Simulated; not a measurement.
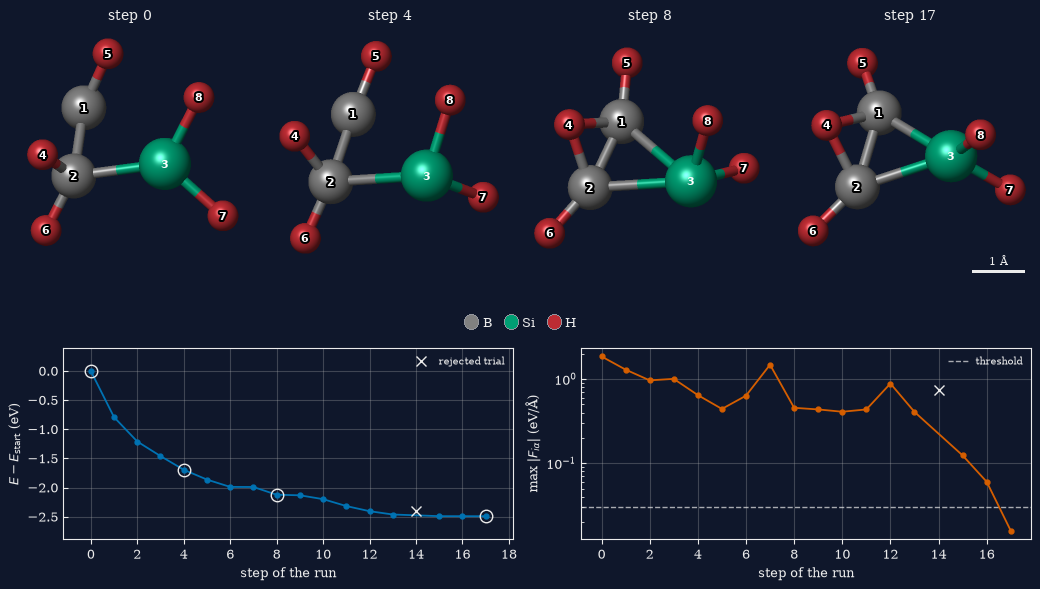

Frames of a relaxation of B₂SiH₅ (charge −1), marked on the history of the run. The picture is a ball-and-stick view, seen at a tilt.

All numbers below come from an electronic-structure code, RKS PBE-D4/def2-SVPD.

Input
```yaml
crystal:
  periodic: [false, false, false]
  atoms:
    - {symbol: B, position_ang: [-0.784581, 0.531962, -0.782551]}
    - {symbol: B, position_ang: [0.098469, 1.012520, 0.482372]}
    - {symbol: Si, position_ang: [0.877053, -0.697662, 0.476455]}
    - {symbol: H, position_ang: [0.899642, 1.656306, -0.033536]}
    - {symbol: H, position_ang: [-0.365057, -0.033837, -1.769815]}
    - {symbol: H, position_ang: [-0.125383, 1.669974, 1.463611]}
    - {symbol: H, position_ang: [1.009439, -1.671527, 1.633497]}
    - {symbol: H, position_ang: [1.285526, -1.489515, -0.722782]}
basis:
  gaussian: {orbitals: def2-SVPD}
total_charge: -1
hamiltonian: {xc: pbe, dispersion: d4}
relax: {f_tol: 0.03, max_steps: 250}
```

Launched with:
```bash
dft run in.yaml --threads 2 --pin off --events-out ev --progress --plain --max-ram 4352MiB
```

Q: Describe the path.

A: H8 moves most after the best rigid fit: 1.27 Å. Largest moves by element: H 1.27 Å, B 0.49 Å, Si 0.20 Å. Among the contacts that change: B1–H4 2.159 → 1.360 Å, B1–Si3 2.420 → 1.985 Å, B2–H4 1.150 → 1.360 Å, B2–Si3 1.879 → 1.985 Å. Among the angles between lasting bonds that change: B1–B2–H4 101.3° → 53.3°, B1–B2–Si3 87.3° → 65.8°, B2–B1–H5 125.9° → 147.4°. Over 16 accepted moves (17 points after the start) the energy falls by 2.490 eV. The largest force component goes from 1.9 to 0.016 eV/Å. The line search rejected the trial step at point 14 of the run, counted from 0. From step 0 to 4: H7 moves most (0.75 Å), energy −1.693 eV. From step 4 to 8: H8 moves most (0.65 Å), energy −0.429 eV. From step 8 to 17: Si and H atoms move most (0.51 Å), energy −0.368 eV.

| step | E − E(0), eV | largest force component, eV/Å | note |
| --- | --- | --- | --- |
| 0 | 0.0000 | 1.8572 |  |
| 1 | -0.7917 | 1.2955 |  |
| 2 | -1.2092 | 0.9658 |  |
| 3 | -1.4587 | 1.0062 |  |
| 4 | -1.6935 | 0.6454 |  |
| 5 | -1.8618 | 0.4420 |  |
| 6 | -1.9877 | 0.6347 |  |
| 7 | -1.9889 | 1.4815 |  |
| 8 | -2.1223 | 0.4556 |  |
| 9 | -2.1314 | 0.4358 |  |
| 10 | -2.1976 | 0.4092 |  |
| 11 | -2.3160 | 0.4357 |  |
| 12 | -2.4039 | 0.8857 |  |
| 13 | -2.4608 | 0.4071 |  |
| 14 | -2.3938 | 0.7321 | rejected |
| 15 | -2.4891 | 0.1237 |  |
| 16 | -2.4896 | 0.0601 |  |
| 17 | -2.4903 | 0.0158 |  |

Timing: the run behind this (8 atoms in its input) needed 23 s of wall time on 2 threads of Intel Xeon 6975P-C. The host was shared, so the time is rough. The program was a development build.
